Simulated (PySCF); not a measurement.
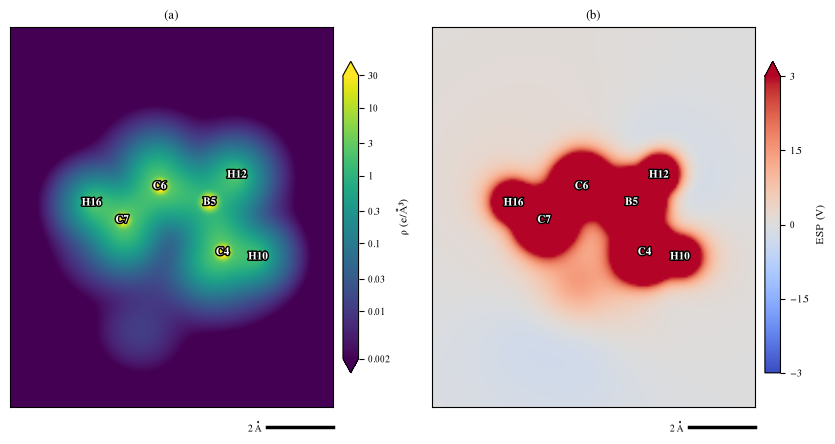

The picture shows: C₄H₁₀B₃Cl (SMILES ClB1BCBCCC1). (a) electron density; (b) molecular electrostatic potential on the plane of atoms C4, B5 and H12.

Geometry: GFN2-xTB.

The calculation used PySCF, CAM-B3LYP/def2-SVPD, SCF density, gas phase.

| atom | x (Å) | y (Å) | z (Å) |
| --- | --- | --- | --- |
| Cl | 0.3403 | 3.4013 | -0.2372 |
| B | 0.0642 | 1.7705 | 0.2560 |
| B | -1.4314 | 1.0869 | 0.3452 |
| C | -1.7561 | -0.0456 | -0.7024 |
| B | -1.1034 | -1.3016 | -0.0114 |
| C | 0.4535 | -1.4917 | 0.1364 |
| C | 1.4109 | -0.3948 | -0.3416 |
| C | 1.3737 | 0.8886 | 0.5124 |
| H | -2.2371 | 1.2937 | 1.1750 |
| H | -2.8179 | -0.1843 | -0.8905 |
| H | -1.2478 | 0.1419 | -1.6477 |
| H | -1.7925 | -2.1426 | 0.4305 |
| H | 0.7127 | -2.4153 | -0.3954 |
| H | 0.6831 | -1.7144 | 1.1843 |
| H | 1.1939 | -0.1432 | -1.3816 |
| H | 2.4308 | -0.7897 | -0.3113 |
| H | 2.2831 | 1.4580 | 0.3041 |
| H | 1.4313 | 0.5884 | 1.5633 |

What does the map show?

The section cuts through C, B and H sites.
C–C (1.53 Å): ρ is about 1.6 e/Å³ halfway.
C–B (1.58 Å): ρ is about 1.3 e/Å³ halfway.
C–H (1.09 Å): the density is about 1.9 e/Å³ at the midpoint.
B–H (1.17 Å): ρ at the midpoint is about 1.3 e/Å³.
The potential has no marked negative region in this plane.

The TDDFT CAM-B3LYP/def2-SVPD run behind this (18 atoms in its input) took 1.9 min on one thread of Arm Neoverse N1, with a peak memory of 1.2 GiB. The host was shared with other jobs, which can slow a run.
